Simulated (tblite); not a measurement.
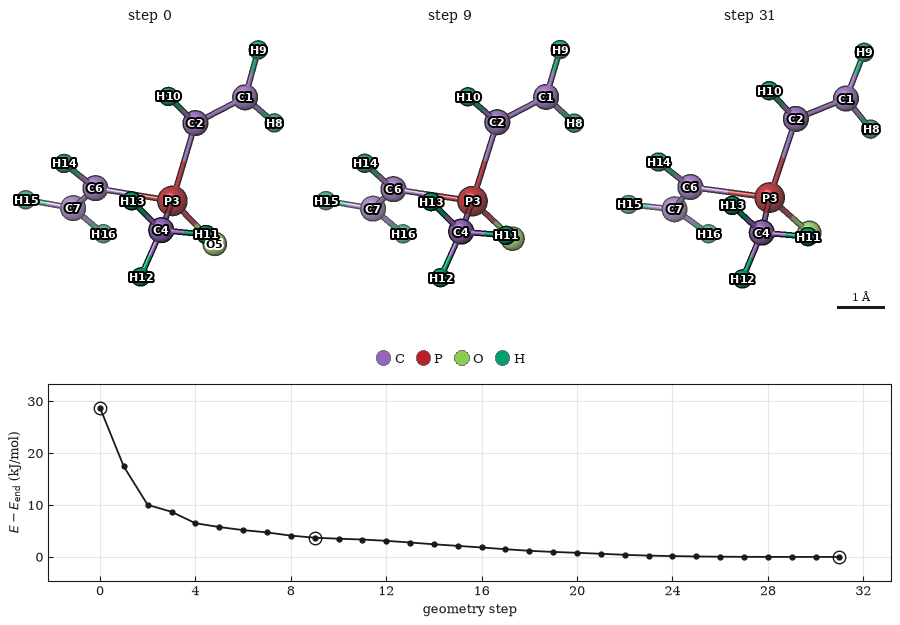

Frames of a relaxation of C5H9OP, marked on the history of the run. A ball-and-stick model, seen from a free direction.

Theory: tblite, GFN2-xTB geometry optimisation, gas phase. 

What happens along the run?

Answer. Over 31 geometry steps the energy falls by 28.8 kJ/mol. The atom that moves furthest after the best rigid fit is O5 (0.28 Å). By element the largest moves are O 0.28 Å, H 0.17 Å, C 0.11 Å, P 0.11 Å. Among the contacts that change: P3–C6 1.758 → 1.817 Å, P3–O5 1.510 → 1.466 Å, P3–C4 1.802 → 1.837 Å, C2–P3 1.783 → 1.817 Å. Bond angles that change, for instance: O5–P3–C6 121.4° → 114.6°, C2–P3–O5 120.4° → 114.6°, C7–C6–H14 117.8° → 123.0°. From step 0 to 9: O5 moves most (0.14 Å), energy −25.1 kJ/mol. From step 9 to 31: H atoms move most (0.15 Å), energy −3.71 kJ/mol.

| step | E − E(0), kJ/mol |
| --- | --- |
| 0 | 0.00 |
| 1 | -11.35 |
| 2 | -18.74 |
| 3 | -20.08 |
| 4 | -22.29 |
| 5 | -23.03 |
| 6 | -23.62 |
| 7 | -24.06 |
| 8 | -24.68 |
| 9 | -25.08 |
| 10 | -25.28 |
| 11 | -25.44 |
| 12 | -25.68 |
| 13 | -26.01 |
| 14 | -26.35 |
| 16 | -26.97 |
| 17 | -27.30 |
| 18 | -27.61 |
| 19 | -27.83 |
| 20 | -27.99 |
| 21 | -28.19 |
| 22 | -28.38 |
| 23 | -28.53 |
| 24 | -28.63 |
| 25 | -28.70 |
| 27 | -28.78 |
| 28 | -28.79 |
| 29 | -28.79 |
| 30 | -28.79 |
| 31 | -28.79 |
